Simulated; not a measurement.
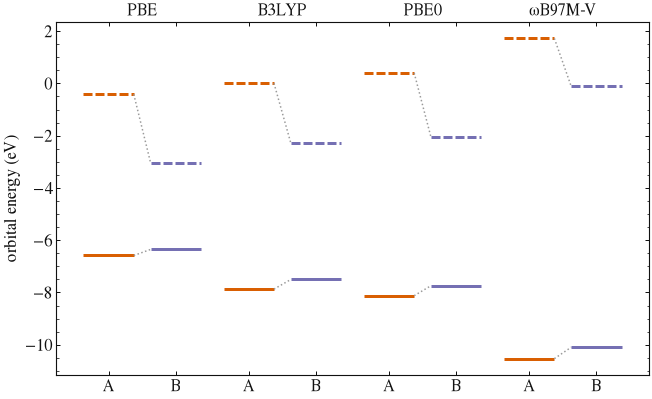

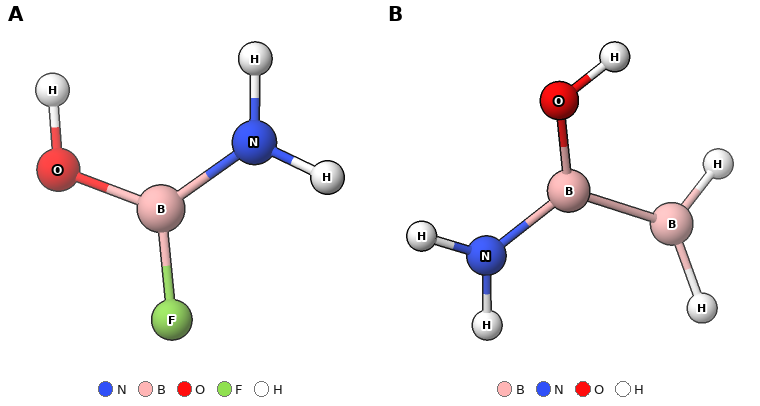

One change: A, BNH₃OF (SMILES NB(O)F), becomes B, B₂NH₅O (SMILES BB(N)O). F on B is replaced by BH₂. HOMO (solid) and LUMO (dashed) computed in def2-TZVPP at PBE0-D4/def2-TZVP geometries, both minima by their frequencies, gas phase. Empty levels above zero depend strongly on the basis.

Q: What does the change do to HOMO and LUMO?

A: PBE: the HOMO rises by 0.23 eV, the LUMO falls by 2.62 eV, and the separation goes from 6.17 to 3.32 eV. B3LYP: the HOMO rises by 0.37 eV, the LUMO falls by 2.29 eV, and the separation goes from 7.88 to 5.22 eV. PBE0: the HOMO rises by 0.38 eV, the LUMO falls by 2.46 eV, and the separation goes from 8.52 to 5.68 eV. ωB97M-V: the HOMO rises by 0.44 eV, the LUMO falls by 1.84 eV, and the separation goes from 12.25 to 9.98 eV.

Q: Do the functionals agree on the effect?

A: They agree on the direction for both levels; the HOMO shift lies between 0.23 and 0.44 eV and the LUMO shift between −2.62 and −1.84 eV, while the separations themselves differ by up to 6.7 eV between functionals.
